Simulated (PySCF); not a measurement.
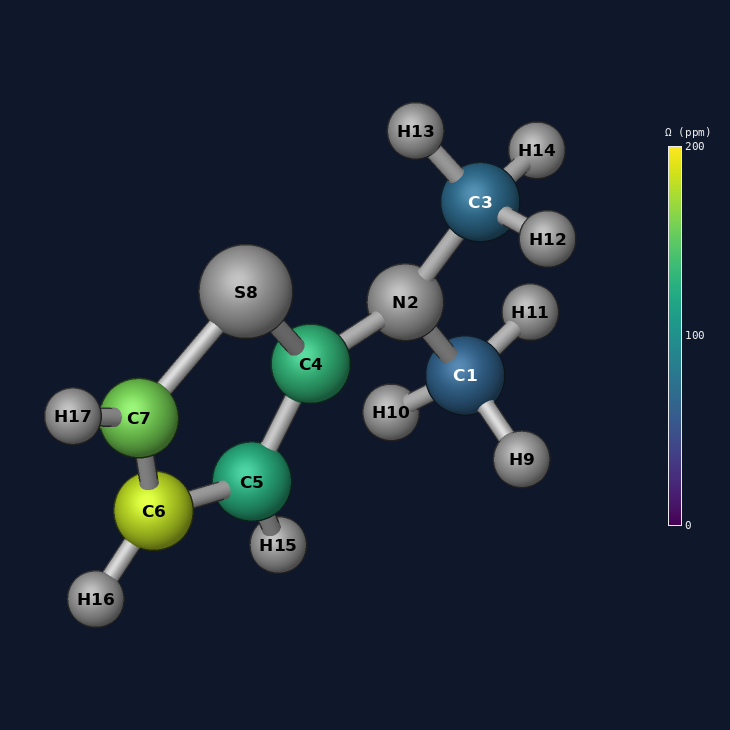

The C atoms are coloured by the span of their shielding tensor. The computed structure is the end point of a PBE0-D3(BJ)/def2-SVP optimisation. No frequency run is at hand to confirm it as a minimum. Properties computed with GIAO PBE0/pcSseg-1 NMR shielding, non-relativistic, IEF-PCM chloroform (PySCF 2.14.0). Principal shieldings σ11 ≤ σ22 ≤ σ33, span Ω = σ33 − σ11, skew κ = 3(σiso − σ22)/Ω.

Question: Which C atom has the most anisotropic shielding?

Answer: C6, with a span of 180 ppm.

Give the shielding tensors of the C atoms.

```tsv
atom	σ11	σ22	σ33	σiso	Ω	κ
C1	120.5	128.2	184.0	144.2	63.5	0.76
C3	112.9	129.2	183.0	141.7	70.2	0.54
C4	−39.9	6.8	92.7	19.9	132.6	0.30
C5	25.4	69.0	151.7	82.0	126.3	0.31
C6	−33.1	41.7	147.4	52.0	180.5	0.17
C7	−18.0	88.7	140.4	70.4	158.4	−0.35
```

Shieldings and span in ppm.

The PBE0/pcSseg-1 NMR shielding run behind this (17 atoms in its input) needed 27 s of wall time on one thread of Intel Xeon Platinum 8488C, with a peak memory of 0.96 GiB. The host was shared with other jobs, which can slow a run.
